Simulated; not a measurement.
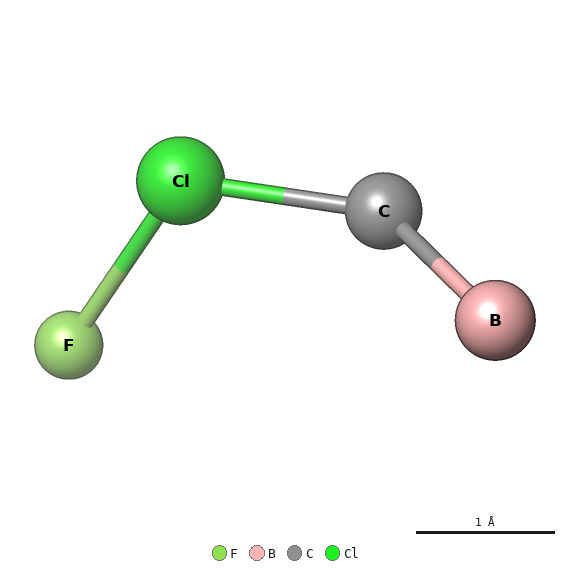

Atoms fade into the background with distance from the viewer. Charge +1, singlet. The computed structure is the end point of a PBE0-D4/def2-TZVP optimisation. No frequency run is at hand to confirm it as a minimum. Masses are those of the most abundant isotopes; constants are for the rigid equilibrium geometry.

> What kind of rotor is it, and what are its rotational constants in GHz?

An asymmetric top (C1): A = 20.4, B = 4.27, C = 3.68 GHz. Ray's parameter κ is −0.93, close to the prolate limit.

Cost: the PBE0-D4/def2-TZVP run behind this (4 atoms in its input) needed 5.5 s of wall time on 2 threads of AMD EPYC 9R45. The host was shared with other jobs. The program was a development build.
